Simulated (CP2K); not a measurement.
# Si2NH4F (SMILES F[SiH]1N[SiH2]1) at PM3

What is the vertical singlet–triplet gap of Si2NH4F at PM3? 

Program for the calculation: CP2K 2026.2.

3 further runs of the same task are left out: 3 set aside as unsound or not needed.

## (1) The system as given

The species is Si2NH4F (8 atoms), meant as a singlet with charge 0. SMILES: `F[SiH]1N[SiH2]1`. Geometry: relaxed at GFN2-xTB.

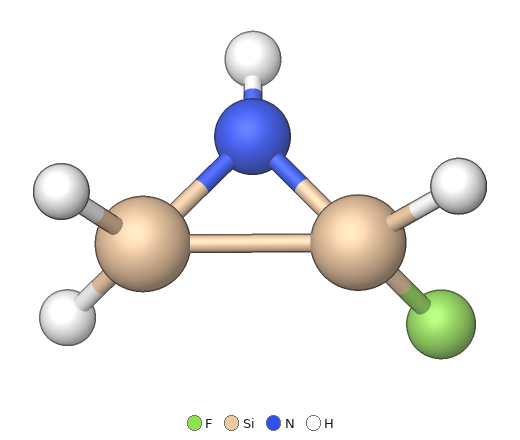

Viewed from a chosen angle; fluorine green, silicon light orange, nitrogen blue, hydrogen white.

## (2) Energy and gradient at PM3

The input, mol.inp:

```
&GLOBAL
  PROJECT_NAME mol
  RUN_TYPE ENERGY_FORCE
  PRINT_LEVEL MEDIUM
&END GLOBAL

&FORCE_EVAL
  METHOD QS
  &DFT
    ! Quickstep
    &QS
      METHOD PM3
      EPS_DEFAULT 1.0E-10
      &SE
        &COULOMB
          CUTOFF [angstrom] 50
          RC_RANGE [angstrom] 0
        &END COULOMB
        &EXCHANGE
          CUTOFF [angstrom] 50
          RC_RANGE [angstrom] 0
        &END EXCHANGE
      &END SE
    &END QS
    &POISSON
      PERIODIC NONE
      POISSON_SOLVER ANALYTIC
    &END POISSON
    ! SCF settings
    &SCF
      SCF_GUESS ATOMIC
      EPS_SCF 1.0E-07
      MAX_SCF 150
      ADDED_MOS 4
      &DIAGONALIZATION
        ALGORITHM STANDARD
      &END DIAGONALIZATION
      &MIXING
        METHOD DIRECT_P_MIXING
        ALPHA 0.4
      &END MIXING
    &END SCF
    ! extra output
    &PRINT
      &MOMENTS
        PERIODIC F
        REFERENCE COM
        MAX_MOMENT 1
      &END MOMENTS
      &MO ON
        ENERGIES T
        OCCUPATION_NUMBERS T
        NDIGITS 6
        &EACH
          QS_SCF 0
        &END EACH
        ADD_LAST NUMERIC
      &END MO
      &HIRSHFELD OFF
      &END HIRSHFELD
    &END PRINT
  &END DFT
  ! structure
  &SUBSYS
    ! box in angstrom
    &CELL
      ABC 12.5 14.2 13
      PERIODIC NONE
    &END CELL
    &COORD
      SCALED T
      F    0.39893920   0.64836197   0.48038923
      Si   0.49396400   0.57638662   0.44781231
      N    0.55692400   0.52307183   0.55241385
      Si   0.49160320   0.42471761   0.50248154
      H    0.56024960   0.63778310   0.38537923
      H    0.60106080   0.54023873   0.61462077
      H    0.56305040   0.35163803   0.46277077
      H    0.40693920   0.38274296   0.56562154
    &END COORD
  &END SUBSYS
  ! extra output
  &PRINT
    &FORCES ON
    &END FORCES
  &END PRINT
&END FORCE_EVAL
```

Launch:

```console
$ OMP_NUM_THREADS=1 cp2k.psmp mol.inp > mol.out
```

Output:

```text
CP2K| version string:                                       CP2K version 2026.2
[...]
 GLOBAL| Method name                                                        CP2K
[...]
 GLOBAL| Run type                                                   ENERGY_FORCE
[...]
                             - Atoms:                                          8
[...]
                             - Spherical basis functions:                     20
[...]
 Number of electrons:                                                         24
[...]
     1 P_Mix/Diag. 0.40E+00    0.0     0.67977886       -25.8125029036 -2.58E+01
[...]
    24 DIIS/Diag.  0.73E-07    0.0     0.00000006       -29.7699008348 -1.21E-13
  *** SCF run converged in    24 steps ***
  Core-core repulsion energy [eV]:                           1127.72571754421756
  Core Hamiltonian energy [eV]:                             -1331.71060487140448
  Two-electron integral energy [eV]:                        -1212.19062331790951
  Electronic energy [eV]:                                   -1937.80591653035935
  Total energy [eV]:                                         -810.08019898614180
  Atomic reference energy [eV]:                               807.15784304750343
  Heat of formation [kcal/mol]:                               -67.39113424419099
[...]
 SE_DIPOLE| Moment [Debye]         -0.78136904       0.93101491       0.24998856
 SE_DIPOLE| Derivative [a.u.]       0.00000000       0.00000000       0.00000000
 ENERGY| Total FORCE_EVAL ( QS ) energy [hartree]            -29.769900834755330
 FORCES| Atomic forces [hartree/bohr]
 FORCES|   Atom     x               y               z               |f|
 FORCES|      1  4.25816130E-03 -1.44841752E-02  5.44118099E-04   1.51069300E-02
 FORCES|      2 -1.74685182E-02  3.98811351E-02  4.44096409E-03   4.37650114E-02
 FORCES|      3  1.78804012E-02  1.32209361E-02  2.39092280E-02   3.26519997E-02
 FORCES|      4 -5.84392388E-04 -2.44262613E-02  4.29211146E-03   2.48073774E-02
 FORCES|      5  1.16188376E-02 -1.55723235E-03 -1.51346190E-02   1.91436426E-02
 FORCES|      6 -1.16940017E-02 -4.87673633E-03 -1.39435765E-02   1.88402643E-02
 FORCES|      7  2.52900099E-03 -5.55160533E-03 -5.08161404E-03   7.93970837E-03
 FORCES|      8 -6.53948877E-03 -2.20606071E-03  9.73387836E-04   6.96987095E-03
 FORCES| Sum    -6.52256027E-16  1.80411242E-16 -3.05311332E-16
 FORCES| Total atomic force                                       7.42429222E-16
[...]
```

Run time: 0.42 s. Hardware: 1 thread of Arm Neoverse N1, shared host; peak memory 0.14 GiB.

## (3) The triplet at the same level

The input, job.inp:

```
&FORCE_EVAL
   METHOD QUICKSTEP
   &DFT
      MULTIPLICITY 3
      UNRESTRICTED_KOHN_SHAM T
      ! Quickstep
      &QS
         METHOD PM3
         EPS_DEFAULT 1.0E-10
         &SE
            &COULOMB
               CUTOFF [angstrom] 50
               RC_RANGE [angstrom] 0
            &END COULOMB
            &EXCHANGE
               CUTOFF [angstrom] 50
               RC_RANGE [angstrom] 0
            &END EXCHANGE
         &END SE
      &END QS
      &POISSON
         PERIODIC NONE
         POISSON_SOLVER ANALYTIC
      &END POISSON
      ! self-consistent field
      &SCF
         SCF_GUESS ATOMIC
         EPS_SCF 1.0E-07
         MAX_SCF 40
         &OT
            MINIMIZER CG
            PRECONDITIONER FULL_ALL
         &END OT
         &OUTER_SCF
            EPS_SCF 1.0E-07
            MAX_SCF 5
         &END OUTER_SCF
      &END SCF
      ! extra output
      &PRINT
         &MOMENTS
            PERIODIC F
            REFERENCE COM
            MAX_MOMENT 1
         &END MOMENTS
         &MO_CUBES
            NLUMO 3
            NHOMO -1
            WRITE_CUBE F
         &END MO_CUBES
         &HIRSHFELD OFF
         &END HIRSHFELD
      &END PRINT
   &END DFT
   ! atoms, cell and kinds
   &SUBSYS
      &CELL
         ABC 12.5 14.2 13
         PERIODIC NONE
      &END CELL
      &COORD
         SCALED T
         F    0.39893920   0.64836197   0.48038923
         Si   0.49396400   0.57638662   0.44781231
         N    0.55692400   0.52307183   0.55241385
         Si   0.49160320   0.42471761   0.50248154
         H    0.56024960   0.63778310   0.38537923
         H    0.60106080   0.54023873   0.61462077
         H    0.56305040   0.35163803   0.46277077
         H    0.40693920   0.38274296   0.56562154
      &END COORD
   &END SUBSYS
   ! extra output
   &PRINT
      &FORCES ON
      &END FORCES
   &END PRINT
&END FORCE_EVAL
&GLOBAL
   PROJECT_NAME job
   RUN_TYPE ENERGY_FORCE
   PRINT_LEVEL MEDIUM
&END GLOBAL
```

Launch:

```console
$ OMP_NUM_THREADS=1 cp2k.psmp -i job.inp -o job.out
```

Output:

```text
CP2K| version string:                                       CP2K version 2026.2
[...]
 GLOBAL| Method name                                                        CP2K
[...]
 GLOBAL| Run type                                                   ENERGY_FORCE
[...]
                             - Atoms:                                          8
[...]
                             - Spherical basis functions:                     20
[...]
 Number of electrons:                                                         13
[...]
     1 OT CG       0.15E+00    0.0     0.24712944       -25.8177020526 -2.58E+01
[...]
    14 OT CG       0.11E+01    0.0     0.00000010       -29.7264634977 -1.06E-11
  *** SCF run converged in    14 steps ***
  Core-core repulsion energy [eV]:                           1127.72571754421756
  Core Hamiltonian energy [eV]:                             -1317.95321214508476
  Two-electron integral energy [eV]:                        -1237.34142866741490
  Electronic energy [eV]:                                   -1936.62392647879210
  Total energy [eV]:                                         -808.89820893457465
  Atomic reference energy [eV]:                               807.15784304750343
  Heat of formation [kcal/mol]:                               -40.13379396360329
[...]
 SE_DIPOLE| Moment [Debye]         -3.06695985       0.28112248      -3.21573261
 SE_DIPOLE| Derivative [a.u.]       0.00000000       0.00000000       0.00000000
 *** WARNING in qs_scf_post_se.F:140 :: Printing of MO cube files not ***
 *** implemented for Semi-Empirical method.                           ***
 ENERGY| Total FORCE_EVAL ( QS ) energy [hartree]            -29.726463497730137
 FORCES| Atomic forces [hartree/bohr]
 FORCES|   Atom     x               y               z               |f|
 FORCES|      1  1.00524284E-02 -1.24613957E-02  2.89091062E-03   1.62694519E-02
 FORCES|      2 -4.15045562E-02  3.18168468E-02 -2.55067204E-02   5.81853307E-02
 FORCES|      3  3.21469389E-02  1.20178290E-02  5.98569438E-02   6.89978813E-02
 FORCES|      4 -1.01671050E-02 -1.80942023E-02 -1.82910117E-02   2.76646217E-02
 FORCES|      5  1.50991217E-02  2.27501505E-03 -1.04852733E-02   1.85229622E-02
 FORCES|      6 -8.59438106E-03 -6.72533104E-03 -1.54027883E-02   1.88769529E-02
 FORCES|      7  5.08408317E-03 -6.29098642E-03  1.24126471E-04   8.08948819E-03
 FORCES|      8 -2.11652989E-03 -2.53777531E-03  6.81381282E-03   7.57284936E-03
 FORCES| Sum     2.01227923E-16  2.22044605E-16 -8.32667268E-17
 FORCES| Total atomic force                                       3.11014198E-16
[...]
```

It took 1.9 s on 1 thread of Arm Neoverse N1, shared host; peak memory 0.14 GiB.

## (4) Outcome

At PM3:

```
                                          quantity           value
                             singlet: total energy    -29.76990 Eh
                            singlet: dipole moment          1.24 D
                              singlet: HOMO energy        -8.65 eV
                              singlet: LUMO energy        -1.82 eV
                            singlet: HOMO–LUMO gap         6.83 eV
singlet: heat of formation at this unrelaxed shape  -67.4 kcal/mol
                 singlet: largest force on an atom      2.250 eV/Å
                             triplet: total energy    -29.72646 Eh
                            triplet: dipole moment          4.45 D
triplet: heat of formation at this unrelaxed shape  -40.1 kcal/mol
                 triplet: largest force on an atom      3.548 eV/Å
  vertical energy of the triplet above the singlet        1.182 eV
```

What this shows: At this shape the triplet lies 1.18 eV (114 kJ/mol) above the singlet. The largest force (singlet) is 2.25 eV/Å: the shape isn't a stationary point for this species at this level.
